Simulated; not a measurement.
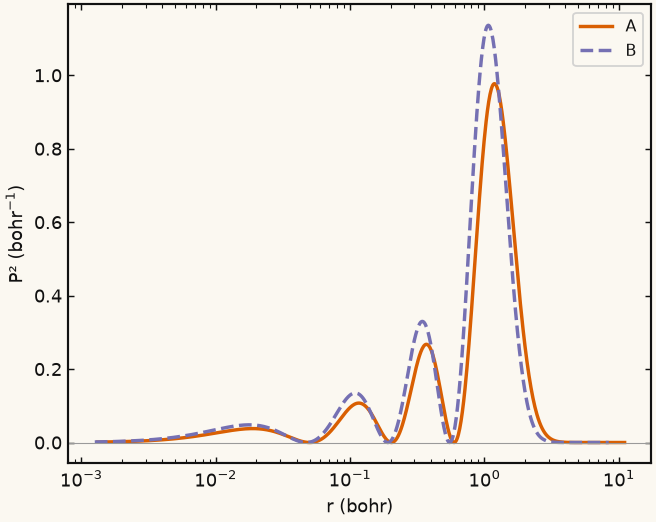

Two nuclei with the same 36 electrons, [Kr], were computed: Sr²⁺; Zr⁴⁺. Computed with the in-house radial solver: scalar-relativistic Kohn-Sham, LDA (Slater exchange, VWN5 correlation), spin-unpolarised, spherical densities, finite nucleus.

The plot shows P² of the 4s orbital in both runs (large components where relativistic).

### Assign A and B.

A is Sr²⁺ (⟨r⟩ = 1.35 bohr, eigenvalue −54.9 eV); B is Zr⁴⁺ (⟨r⟩ = 1.19 bohr, eigenvalue −95.7 eV). The larger nuclear charge pulls the orbital in.

Two timed runs behind this took 2.3 s of wall time each, on one thread (processor not recorded).
